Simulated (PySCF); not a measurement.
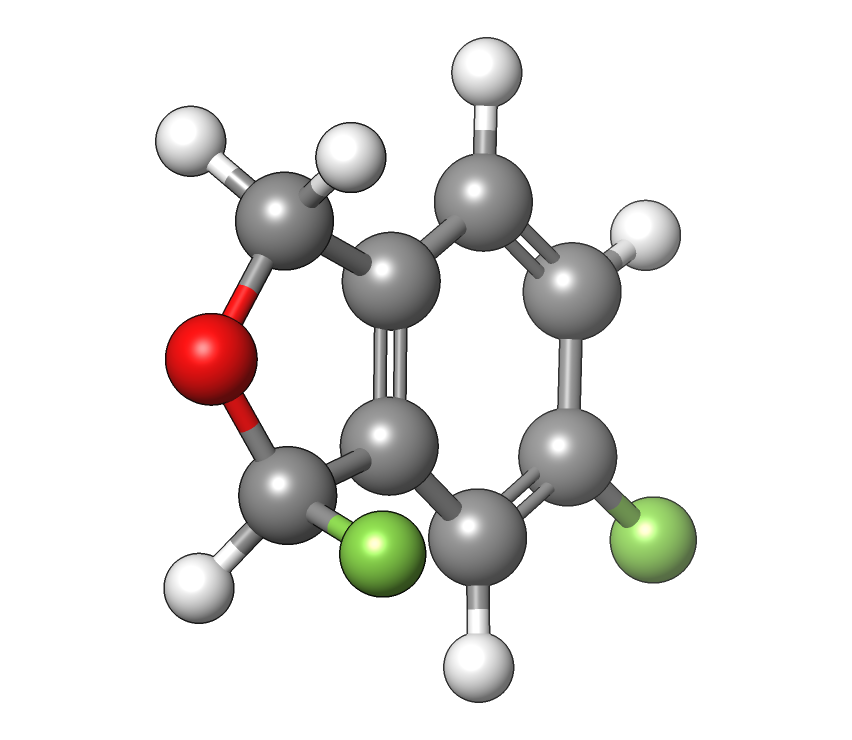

Ball-and-stick drawing of a structure. Multiple sticks mark multiple bonds (one Kekulé form). Colours: fluorine green, carbon grey, oxygen red, hydrogen white.

The computed structure is the end point of a PBE0-D3(BJ)/def2-SVP optimisation. No frequency run is at hand to confirm it as a minimum.

What is the molecular formula?

C8H6F2O, 17 atoms: 8 carbon, 6 hydrogen, 2 fluorine and 1 oxygen.

What is the point group of this geometry?

C1.

Give a SMILES string for it.

Fc1ccc2c(c1)[C@@H](F)OC2

Does it have rings?

Independent rings (smallest set): 1 of 5 members, 1 of 6 members, 1 of them aromatic.

Count the bonded pairs by element.

8 C–C, 6 C–H, 2 C–F, 2 C–O.

More results for the same structure follow; atom numbers are the same in all pictures, views and colours differ.

Shape

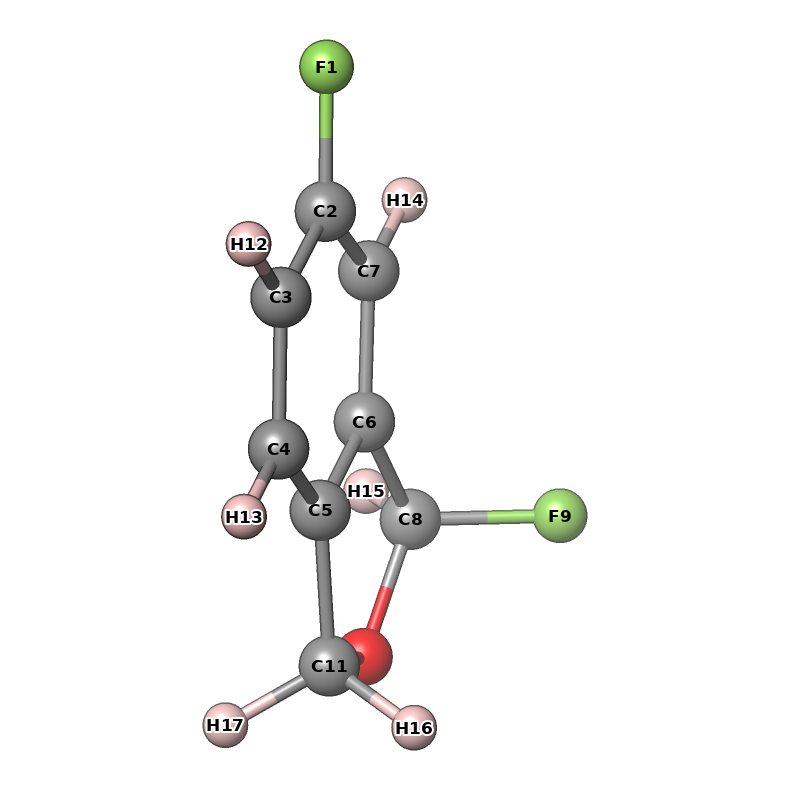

O10 lies behind C11. The molecule seen a little off the C11–O10 bond, C11 in front. Depth is shown by fading: the farther an atom, the more it takes the colour of the background. No frequency run is at hand to confirm it as a minimum.

What is the torsion angle C5–C11–O10–C8? The sign is positive where the front bond must turn clockwise to cover the back bond.

15°, synperiplanar (eclipsed).

NMR shielding

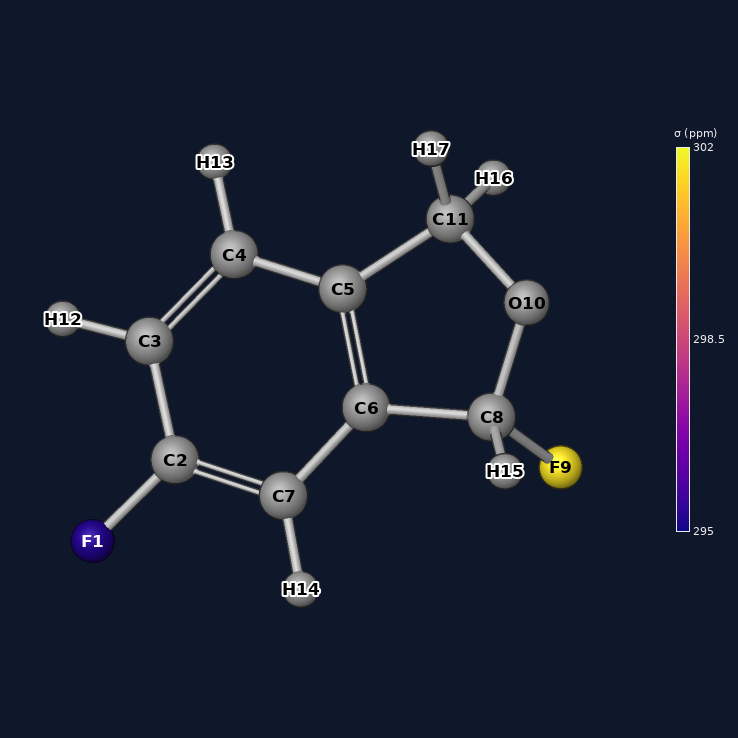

Atoms are coloured by their isotropic NMR shieldings (F only, the others grey). No frequency run is at hand to confirm it as a minimum. Method: GIAO PBE0/pcSseg-1 NMR shielding, non-relativistic, IEF-PCM chloroform (PySCF 2.14.0).

Give the isotropic NMR shieldings of the F atoms atom by atom.

```
atom  σ (ppm)
  F1    295.3
  F9    301.6
```

Dipole moment

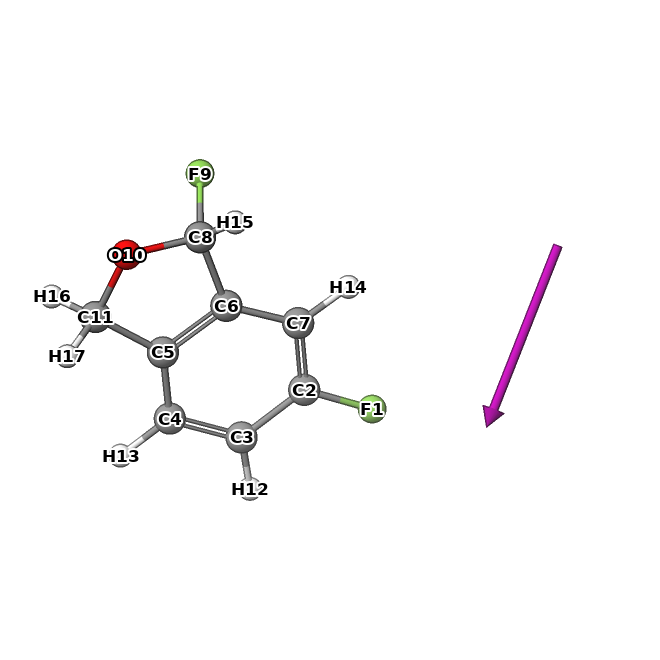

The arrow beside the molecule shows the direction of the dipole moment, from the negative to the positive end (its length means nothing). No frequency run is at hand to confirm it as a minimum. Method: PBE0/pcSseg-1 in dichloromethane (IEF-PCM) (PySCF 2.14.0).

How large is the dipole moment?

3.07 D; it points from the side of F9 to the side of H13 (the outermost atoms at the two ends).

Ring current

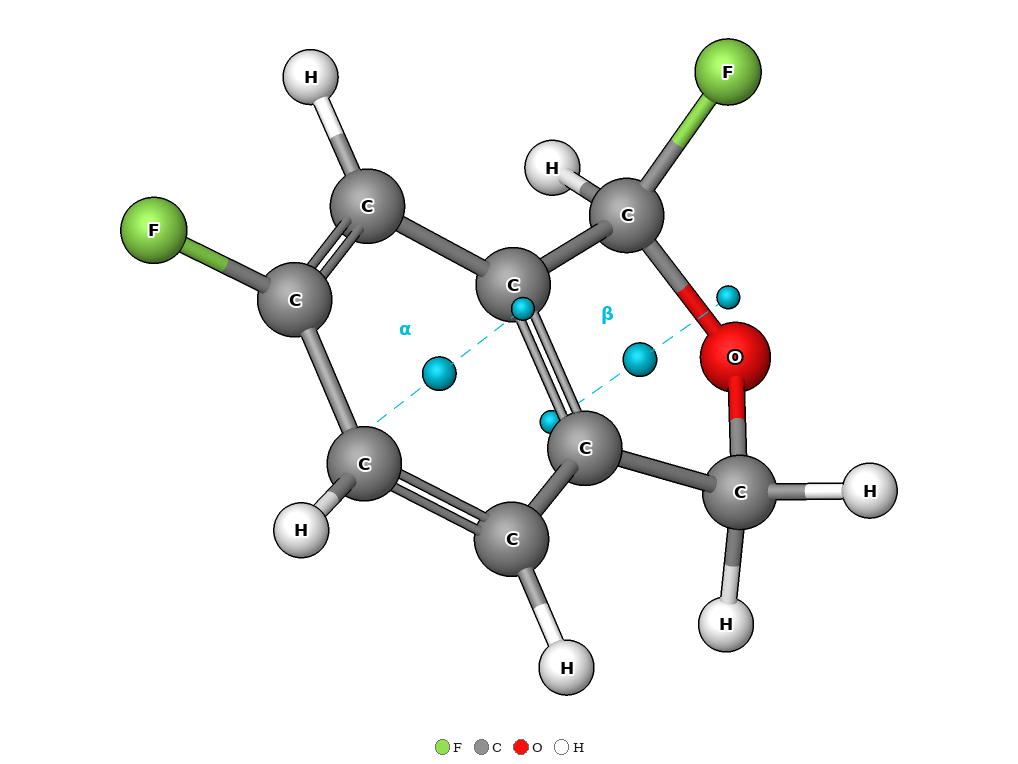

The small points mark where nucleus-independent chemical shifts (NICS) were computed: at the centre of each lettered ring and 1 Å above and below it. No frequency run is at hand to confirm it as a minimum. Level of theory: GIAO PBE0/pcSseg-1 NMR shielding, non-relativistic, IEF-PCM chloroform (PySCF 2.14.0).

Give NICS(0), NICS(1) and the out-of-plane component NICS(1)zz for each ring (means of the two sides).

```tsv
ring	members	NICS(0)	NICS(1)	NICS(1)zz
α	C6	−10.2	−11.4	−27.3
β	C4O	−3.2	−2.9	−3.1
```

Values in ppm.

What do the values say about the ring currents?

Ring α: diatropic, as in an aromatic ring. Ring β: weak, as in a non-aromatic ring. NICS is one index among several.

Wall times with 17 atoms in the input: PBE0/pcSseg-1 NMR shielding (2 runs), 19 to 20 s each; PBE0-D3(BJ)/def2-SVP geometry optimisation, 67 s. They ran on one thread of AMD EPYC 9R45. The times give a sense of scale, and aren't a controlled comparison. The hosts were shared, so the times are rough.
